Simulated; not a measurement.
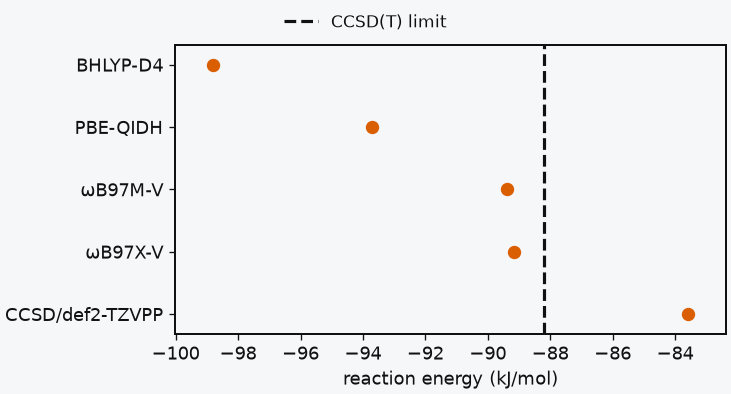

Electronic reaction energy of C₂H₇ClGe (C[CH2][GeH2][Cl]) + HI (I) → GeH₂ICl ([Cl][GeH2][I]) + C₂H₆ (CC) (SMILES in brackets) at several levels (functionals in def2-TZVPP unless a basis is named), isolated molecules at PBE0-D4 triple-zeta geometries, minima by their frequencies, no zero-point or thermal terms. The line is frozen-core CCSD(T) at the basis limit (MP2 extrapolated from triple and quadruple zeta, plus CCSD(T) less MP2 in a smaller set). PBE-QIDH holds a correlation term that converges slowly with the basis, so part of the distance to the limit is basis error. No dispersion term is added to PBE-QIDH. The distance of CCSD/def2-TZVPP to the limit includes basis error. Core potentials past Kr. The limit lies 5.6 kJ/mol from CCSD(T)/def2-TZVPP, so the line itself is uncertain by a part of that.

> Which level comes closest to the line (CCSD(T) limit), and which misses most?

Closest ωB97X-V (−89.2 kJ/mol), against −88.2 kJ/mol; farthest BHLYP-D4 (−98.8 kJ/mol).

> Give the values.

```
          level  kJ/mol  less CCSD(T) limit
       BHLYP-D4   −98.8               −10.6
       PBE-QIDH   −93.7                −5.5
        ωB97M-V   −89.4                −1.2
        ωB97X-V   −89.2                −1.0
CCSD/def2-TZVPP   −83.6                 4.6
  CCSD(T) limit   −88.2                 0.0
```

Note: no scalar relativity up to krypton; outer-core shells are correlated without core-valence functions, which makes the correlated values less sure; spin-orbit coupling is left out, and with I it can shift these values; one conformer of each flexible molecule.
